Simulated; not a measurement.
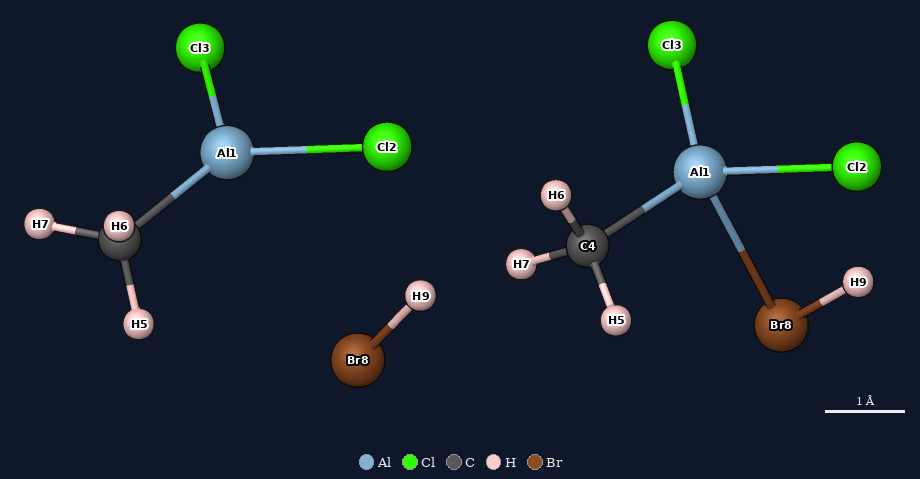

Two geometries of CH$_{4}$AlBrCl$_{2}$, drawn at one scale. One is the start of a relaxation, the other its converged end. The picture is a ball-and-stick view, seen at a tilt.

The calculation used RKS PBE-D4/def2-SVP. Set-up: no spin polarisation; force threshold 0.03 eV/Å; at most 50 steps.

Which one is relaxed?

Answer. The right one is the relaxed one. The run was meant to prepare an end point of a later path (reaction) calculation, from a guessed geometry; whether the relaxed structure still is that end point isn't judged here. H7 moves most after the best rigid fit: 0.67 Å. Largest moves by element: H 0.67 Å, Br 0.65 Å, Al 0.32 Å, Cl 0.28 Å, C 0.13 Å. Some distances before and after: Al1–Br8 3.606 → 2.739 Å, Cl2–Br8 3.829 → 3.391 Å, Br8–H9 1.511 → 1.483 Å, Al1–Cl2 2.203 → 2.189 Å. New bonds form, among them: Al1–Br8 (3.61 → 2.74 Å). Among the angles between lasting bonds that change: Al1–C4–H5 109.1° → 111.7°, Cl3–Al1–C4 125.3° → 123.0°. Among other motions, groups turn about Al1–C4 by about 40°. Over 15 accepted moves (16 points after the start) the energy falls by 0.225 eV. The largest force component goes from 1.1 to 0.021 eV/Å. The line search rejected the trial step at point 10 of the run, counted from 0.

Limits of the set-up: the start holds two separate molecules, 2.6 Å apart at their closest, whose relative position is a soft coordinate.

The PBE-D4/def2-SVP relaxation behind this (9 atoms in its input) needed 27 s of wall time on 4 threads of Arm Neoverse V1, with a peak memory of 0.19 GiB. The command was `dft run input.yaml --threads 4 --pin off --max-ram 5120MiB --backend cpu --events-out ev --progress --plain --runs-dir out`. The host was shared with other jobs. The program was a development build.
